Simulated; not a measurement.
```xyz
10
charge 0, multiplicity 1
Ga   -0.8521   -0.3106    1.3117
N    -0.7009   -0.2196   -0.4922
C     0.4269    0.1702   -1.3010
S     0.8814    0.2266    2.5634
H     1.6894    0.5203    1.5315
H    -2.1821   -0.7611    1.9751
H    -1.5123   -0.4674   -1.0360
H     1.2822    0.4119   -0.6662
H     0.2183    1.0598   -1.9079
H     0.7493   -0.6298   -1.9782
```

Computed geometry: PBE0-D4/def2-TZVP optimisation.

Work out the structure from the coordinates.

Formula CH₆GaNS. Coordination: 1 Ga trigonal planar; 1 N trigonal planar; 1 C tetrahedral; 1 S bent.

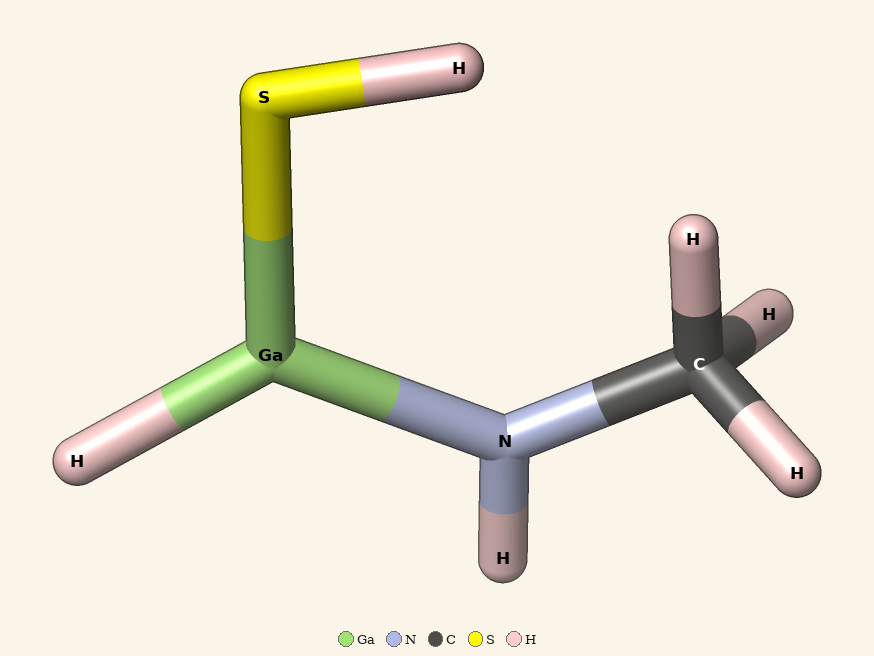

The PBE-D4/def2-SVP run behind this (10 atoms in its input) needed 1.1 s on 4 threads of Arm Neoverse V1. The host was shared with other jobs. The program was a development build.
